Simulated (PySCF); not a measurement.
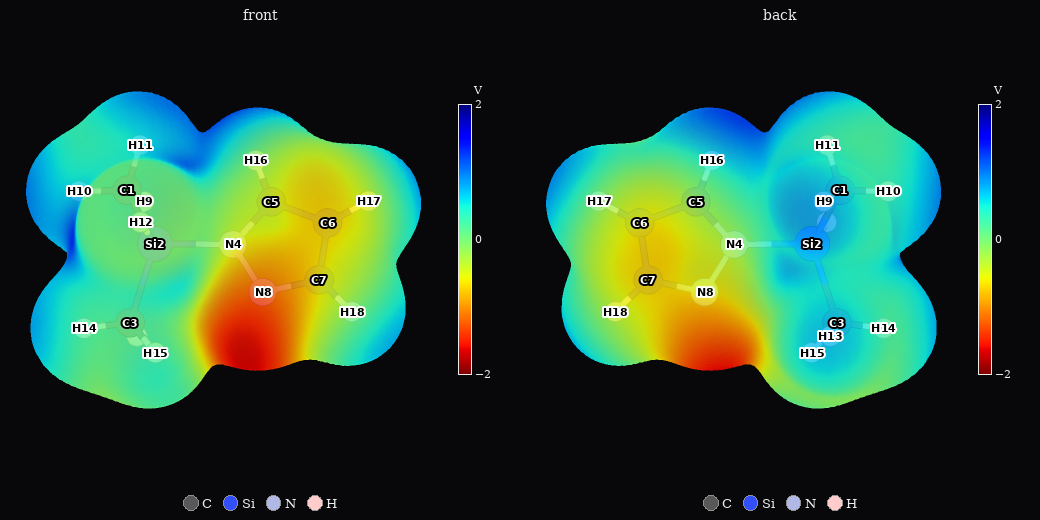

Figure. C₅H₁₀N₂Si (SMILES C[SiH](C)n1cccn1). The molecular electrostatic potential painted on the density surface at 0.002 e/bohr³, seen from the front and from behind; the colour scale runs from red (negative) to blue (positive).

Geometry: GFN2-xTB.

The calculation used PySCF, PBE0/def2-SVPD, SCF density, gas phase.

```xyz
18

C    -1.3846    1.9005    0.1101
Si   -1.0245    0.0952    0.5815
C    -2.0764   -1.1519   -0.3764
N     0.6531   -0.2288    0.1311
C     1.7256    0.5951    0.0627
C     2.8235   -0.1649   -0.2380
C     2.3178   -1.4740   -0.3334
N     1.0255   -1.4972   -0.1095
H    -1.1581    2.0969   -0.9345
H    -2.4319    2.1361    0.2687
H    -0.8044    2.5957    0.7098
H    -1.1133   -0.0858    2.0387
H    -2.0851   -0.9337   -1.4410
H    -3.1045   -1.1516   -0.0285
H    -1.6758   -2.1525   -0.2513
H     1.6202    1.6474    0.2310
H     3.8354    0.1581   -0.3730
H     2.8491   -2.3783   -0.5582
```

Describe the electrostatic potential map.

Answer. The most negative region (about −1.7 V) lies over N8, the most positive (about +1.2 V) over Si2 and H16. N8 is a likely acceptor of a hydrogen bond.

What dipole moment does the calculation give?

Answer. Its dipole moment is 2.19 D.

Run time: the TDDFT PBE0/def2-SVPD run behind this (18 atoms in its input) took 60 s of wall time on one thread of Intel Xeon Platinum 8375C, with a peak memory of 1 GiB. The host was shared with other jobs.
